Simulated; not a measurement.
# NbC/SiC/NbC: predicting the conductance of a thicker barrier

**Method.** Plane waves with PAW datasets, PBE. Interfaces are relaxed in a short slab (with D3(BJ) where the barrier is layered), set between ideal electrode layers that go on as semi-infinite leads, and the zero-bias conductance G at 300 K comes from T(E) on a typed mesh. The error is the largest of the program's estimates from energy step, mesh, the leads' potential steps and neutrality; its separate bound for narrow resonances between the energies solved isn't counted and can be far larger. The lower electrode is NbC (rock salt 111), the upper NbC (rock salt 111) and the barrier SiC (zinc blende 111), on a net of side 3.14 Å; d is the distance between the electrodes' last planes.

What is known so far:

```tsv
planes in the barrier	d (Å)	G (S/m²)	error (%)	lead step (meV)
4	7.77	1.79e14	62	40
6	10.29	1.22e14	75	38
8	12.81	5.54e13	86	38
10	15.32	2.26e13	88	38
```

**Question.** A further run has 12 planes, d = 17.84 Å. Fit G ∝ exp(−βd) to the rows shown and predict its conductance.

A: Take y = ln G: 32.82, 32.43, 31.65 and 30.75. The means are d = 11.55 Å and y = 31.91; Σ(Δd Δy) = −8.80 and Σ(Δd)² = 31.68, so the slope is −0.278 Å⁻¹ (β = 0.278 Å⁻¹). At d = 17.84 Å, y = 31.91 − 0.278 × 6.29 = 30.16, or G = 1.26e13 S/m².

Check: The run gave 3.60e12 S/m², with an error estimate of 108 % and a lead step of 38 meV. The prediction is 3.5 times that, too high by a factor of 3.5. Step by step the slopes are 0.15, 0.31, 0.36 and 0.73 Å⁻¹, rising with thickness. How much of this is a real bend and how much error of the rows wasn't traced.

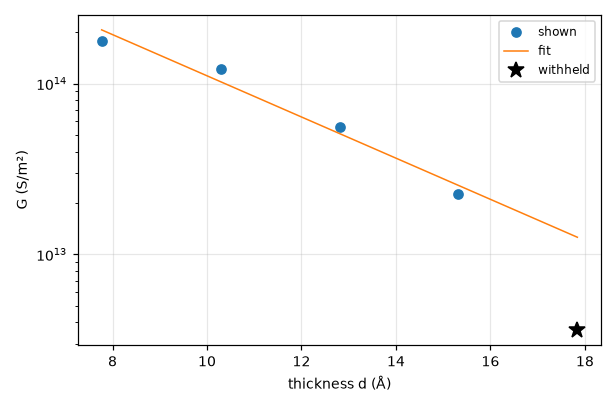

Fit and withheld run.

**Limits.** The interfaces are ideal, one cell wide, strained to a common net and relaxed from one registry with their symmetry kept. PBE's gaps are too small, so true decay constants are likely larger where the Fermi level lies deep in a gap. No spin-orbit coupling, phonons, disorder or image charges enter. The rows shown are chosen by tests on error estimates (under 100 to 120 %), lead steps (under 150 meV, though the program warns over 25), intact interfaces and, for fits, a steady trend in the rows shown; the data set holds 414 series of this kind, and not all pass.

Measured cost of this study's runs, whether or not they are used above (PBE, cutoff 420 eV), all on 4 threads of Arm Neoverse V2, shared host:

| run | formula | atoms | k-mesh | wall time |
| --- | --- | --- | --- | --- |
| cell relaxation | NbC | 6 | 12×12×4 | 7.5 s |
| relaxation of atoms | Nb4Si3C7 | 14 | 8×8×1 | 17 s |
| SCF and transmission | Nb8SiC8 | 34 | 12×12×1 | 2.2 min |
| SCF and transmission | Nb16Si3C17 | 36 | 12×12×1 | 2.7 min |
| SCF and transmission | Nb8Si2C9 | 38 | 12×12×1 | 2.7 min |
| SCF and transmission | Nb16Si5C19 | 40 | 12×12×1 | 3 min |
| SCF and transmission | Nb8Si3C10 | 42 | 12×12×1 | 3.3 min |

[Logs are printed without paths, hosts, clocks, repeated set-up lines and the standing remarks that a program may print on its own settings, such as how far it seeks lower states.]
